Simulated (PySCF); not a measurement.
## Geometry relaxation of Si₂H₄

System: Si₂H₄.
Method: RKS PBE0-D4/def2-TZVP, density fitting (PySCF 2.14.0).

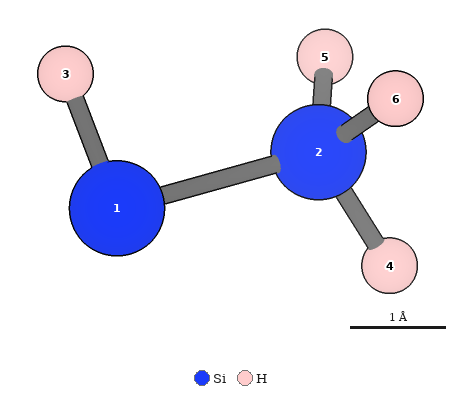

Fig. 1: The input geometry (ball-and-stick view, seen at an oblique angle; atoms are numbered from 1 in the order of the input). Bond lengths as drawn: H–Si 1.49 to 1.52 Å and Si–Si 2.39 Å.

### Input file
```python
import json, numpy as np
from pyscf import gto, scf, dft, mp, cc
EV, BOHR = 27.211386245988, 0.529177210903
mol = gto.M(atom="""
Si -1.602919 -0.730733 0.382715
Si 0.402375 -1.815909 -0.323309
H -1.067658 -0.488868 1.786561
H 0.541080 -1.830880 -1.814132
H 1.723994 -1.328854 0.188127
H 0.288021 -3.242979 0.104132
""", basis="def2-tzvp", charge=0, spin=0, max_memory=8670, verbose=0)
def mean_field(mol, dm=None):
    mf = dft.RKS(mol, xc="pbe0").density_fit()
    mf.conv_tol = 1e-9; mf.grids.level = 4
    mf.kernel(dm0=dm)
    if not mf.converged: mf = mf.newton().run(mf.mo_coeff, mf.mo_occ)
    assert mf.converged
    return mf
def d4(mol):
    from pyscf.dispersion.dftd4 import DFTD4Dispersion
    real = gto.M(atom=[(mol.atom_pure_symbol(i), mol.atom_coord(i)) for i in range(6)], unit='B', charge=mol.charge, spin=None, basis='def2-svp', verbose=0)
    r = DFTD4Dispersion(real, xc="pbe0", atm=True).get_dispersion(grad=True); return r["energy"], r["gradient"]
def energy_and_gradient(mol, dm=None):
    mf = mean_field(mol, dm); e, g = d4(mol)
    return mf, (mf.e_tot + e) * EV, (mf.nuc_grad_method().kernel()[:6] + g) * EV / BOHR
out = {}
# rational-function steps on a BFGS-updated Hessian; the first Hessian (eV/A^2) comes from GFN2-xTB
H = np.load("h0.npy"); x = mol.atom_coords(unit="A").ravel(); dm = old = None; trust = 0.2; steps = []
for it in range(90):
    mol.set_geom_(x.reshape(-1, 3), unit="A"); mf, e, g = energy_and_gradient(mol, dm); g = g.ravel(); dm = mf.make_rdm1()
    print(f"relax step {it + 1}: E = {e:.6f} eV, largest force component {abs(g).max():.4f} eV/A", flush=True); steps.append([e, x.reshape(-1, 3).tolist(), (-g).reshape(-1, 3).tolist()])
    if abs(g).max() < 0.008: out['converged'] = True; break
    if old is not None:
        s, z = x - old[0], g - old[1]
        if s @ z > 1e-8: H = H + np.outer(z, z) / (s @ z) - np.outer(H @ s, H @ s) / (s @ H @ s)
        trust = max(0.03, trust / 2) if e > old[2] + 1e-4 else min(0.35, trust * 1.3)
    w, V = np.linalg.eigh(H); w = np.maximum(abs(w), 0.08); f = V.T @ g; M = np.diag(np.append(w, 0.0)); M[-1, :-1] = M[:-1, -1] = f
    dx = V @ (-f / (w - np.linalg.eigvalsh(M)[0])); big = np.linalg.norm(dx.reshape(-1, 3), axis=1).max(); dx *= min(1, trust / big)
    old = (x, g, e); x = x + dx
out.update(energy=e, forces=steps[-1][2], positions=steps[-1][1], steps=steps)
out['s2'] = mf.spin_square()[0]; out['nelec'] = mol.nelec
print(f"Total energy {out['energy']:.6f} eV, <S^2> {out['s2']:.4f}")
json.dump(out, open("out.json", "w"), default=float)
```

Hardware: 4 threads of Intel Xeon @ 2.50GHz, 180 GiB of memory available, shared host.

Command:
```bash
OMP_NUM_THREADS=4 python run.py
```

### What the program printed
```
relax step 1: E = -15811.821941 eV, largest force component 0.3654 eV/A
relax step 2: E = -15811.839093 eV, largest force component 0.1410 eV/A
relax step 3: E = -15811.842363 eV, largest force component 0.0491 eV/A
relax step 4: E = -15811.843307 eV, largest force component 0.0302 eV/A
relax step 5: E = -15811.843480 eV, largest force component 0.0199 eV/A
relax step 6: E = -15811.843682 eV, largest force component 0.0211 eV/A
relax step 7: E = -15811.843870 eV, largest force component 0.0156 eV/A
relax step 8: E = -15811.843922 eV, largest force component 0.0092 eV/A
relax step 9: E = -15811.843936 eV, largest force component 0.0027 eV/A
```

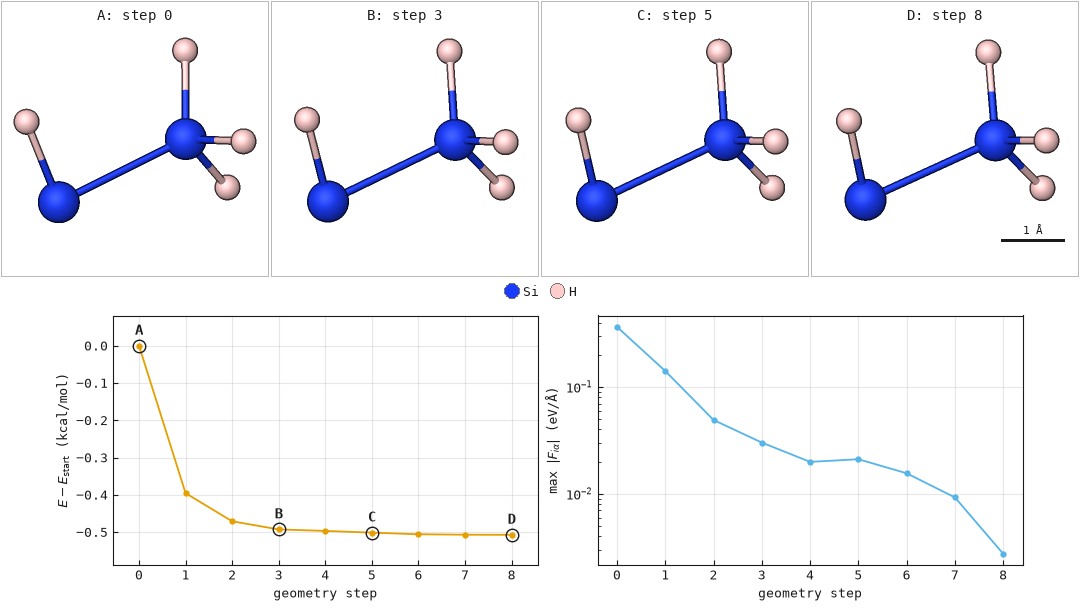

Fig. 2: Frames of the relaxation (ball-and-stick view, seen at a tilt) above the curves, on which the letters mark them (the first geometry is step 0 here and step 1 in the log).

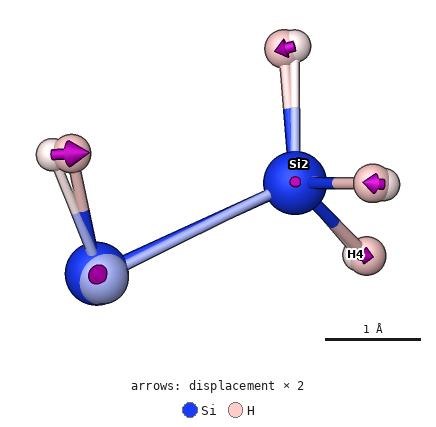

Fig. 3: Start (faint) and end (solid) with the displacements as pink arrows, magnified 2 times (ball-and-stick view, seen at a tilt). The two geometries are laid on each other by the best rigid fit. Over 8 geometry steps the energy falls by 0.51 kcal/mol. The largest force component goes from 0.37 to 0.0027 eV/Å. H3 moves most after the best rigid fit: 0.22 Å. By element the largest moves are H 0.22 Å, Si 0.13 Å. Among the contacts that change: Si2–H4 1.497 → 1.489 Å, Si1–Si2 2.387 → 2.382 Å, Si1–H3 1.522 → 1.527 Å. Among the angles that change: Si1–Si2–H5 119.5° → 113.2°, Si2–Si1–H3 92.8° → 87.8°, H4–Si2–H5 105.2° → 108.2°. (Atoms are counted from 1 in the order of the input.)

```
Total energy -15811.843936 eV, <S^2> 0.0000
```

### Trajectory as extended XYZ (Å, eV, eV/Å), 9 frames, from step=1 to step=9
```
6
Properties=species:S:1:pos:R:3:forces:R:3 step=1 energy=-15811.82194
Si   -1.6029   -0.7307    0.3827   -0.0533  -0.0080  -0.0537
Si    0.4024   -1.8159   -0.3233    0.3654   0.0481  -0.1914
H    -1.0677   -0.4889    1.7866    0.0875  -0.0394   0.0221
H     0.5411   -1.8309   -1.8141   -0.1130  -0.0090   0.0998
H     1.7240   -1.3289    0.1881   -0.1751   0.0433   0.0720
H     0.2880   -3.2430    0.1041   -0.1116  -0.0351   0.0511
6
Properties=species:S:1:pos:R:3:forces:R:3 step=2 energy=-15811.83909
Si   -1.5921   -0.7193    0.3709    0.0960  -0.0279   0.0294
Si    0.4167   -1.8049   -0.3512   -0.1410   0.0180   0.1106
H    -1.0079   -0.5604    1.7776   -0.0045  -0.0390  -0.0825
H     0.5487   -1.8663   -1.8304    0.0275  -0.0005  -0.0413
H     1.6841   -1.2732    0.2241    0.0086  -0.0136  -0.0177
H     0.2352   -3.2143    0.1333    0.0133   0.0630   0.0015
6
Properties=species:S:1:pos:R:3:forces:R:3 step=3 energy=-15811.84236
Si   -1.5902   -0.7177    0.3540    0.0155   0.0098   0.0359
Si    0.4134   -1.7918   -0.3515   -0.0491  -0.0334  -0.0009
H    -1.0052   -0.5987    1.7620   -0.0071  -0.0200  -0.0445
H     0.5612   -1.8905   -1.8307    0.0143  -0.0018   0.0224
H     1.6785   -1.2532    0.2200    0.0176   0.0031  -0.0051
H     0.2264   -3.1868    0.1709    0.0087   0.0423  -0.0077
6
Properties=species:S:1:pos:R:3:forces:R:3 step=4 energy=-15811.84331
Si   -1.5937   -0.7129    0.3448    0.0032   0.0150   0.0297
Si    0.4100   -1.7816   -0.3552    0.0244  -0.0008   0.0007
H    -1.0089   -0.6461    1.7557   -0.0128  -0.0067  -0.0302
H     0.5790   -1.9045   -1.8295   -0.0028   0.0016   0.0074
H     1.6705   -1.2289    0.2188   -0.0145  -0.0024  -0.0094
H     0.2266   -3.1651    0.1907    0.0025  -0.0067   0.0017
6
Properties=species:S:1:pos:R:3:forces:R:3 step=5 energy=-15811.84348
Si   -1.5945   -0.7095    0.3398   -0.0067   0.0074  -0.0162
Si    0.4102   -1.7826   -0.3536    0.0006  -0.0153  -0.0079
H    -1.0134   -0.6503    1.7489    0.0038  -0.0001   0.0199
H     0.5758   -1.9189   -1.8272    0.0004   0.0015   0.0087
H     1.6681   -1.2166    0.2110   -0.0020   0.0044  -0.0018
H     0.2366   -3.1619    0.2070    0.0039   0.0022  -0.0026
6
Properties=species:S:1:pos:R:3:forces:R:3 step=6 energy=-15811.84368
Si   -1.5900   -0.6930    0.3359    0.0138   0.0016   0.0126
Si    0.4086   -1.7840   -0.3537   -0.0211  -0.0146  -0.0042
H    -1.0185   -0.6711    1.7523   -0.0099   0.0031  -0.0068
H     0.5729   -1.9256   -1.8261    0.0039   0.0018  -0.0082
H     1.6625   -1.2056    0.2051    0.0103   0.0102   0.0058
H     0.2461   -3.1611    0.2131    0.0028  -0.0022   0.0009
6
Properties=species:S:1:pos:R:3:forces:R:3 step=7 energy=-15811.84387
Si   -1.5860   -0.6781    0.3306    0.0116  -0.0025   0.0041
Si    0.4053   -1.7911   -0.3529    0.0017   0.0105   0.0156
H    -1.0282   -0.6819    1.7523   -0.0059   0.0002  -0.0043
H     0.5702   -1.9371   -1.8245    0.0025   0.0017  -0.0137
H     1.6521   -1.1865    0.2000   -0.0112  -0.0063  -0.0069
H     0.2669   -3.1663    0.2218    0.0012  -0.0037   0.0052
6
Properties=species:S:1:pos:R:3:forces:R:3 step=8 energy=-15811.84392
Si   -1.5816   -0.6682    0.3280    0.0072  -0.0013   0.0068
Si    0.4040   -1.7940   -0.3524   -0.0032  -0.0060   0.0041
H    -1.0326   -0.6854    1.7533   -0.0037  -0.0008  -0.0092
H     0.5670   -1.9449   -1.8246   -0.0013   0.0008   0.0014
H     1.6493   -1.1816    0.1937   -0.0004  -0.0006  -0.0004
H     0.2733   -3.1673    0.2299    0.0014   0.0080  -0.0026
6
Properties=species:S:1:pos:R:3:forces:R:3 step=9 energy=-15811.84394
Si   -1.5797   -0.6649    0.3272   -0.0014   0.0015   0.0020
Si    0.4034   -1.7954   -0.3517   -0.0006   0.0023  -0.0018
H    -1.0358   -0.6890    1.7537   -0.0001  -0.0012  -0.0013
H     0.5641   -1.9464   -1.8239   -0.0001  -0.0017  -0.0022
H     1.6476   -1.1779    0.1907    0.0027   0.0016   0.0020
H     0.2791   -3.1676    0.2323   -0.0006  -0.0024   0.0013
```

### Summary

```csv
quantity,value
outcome,converged
total energy,−15811.8439 eV
largest force (length of the vector) at the end,0.004 eV/Å
wall time,58 s (CPU time 3.2 min)
peak memory,0.96 GiB
```
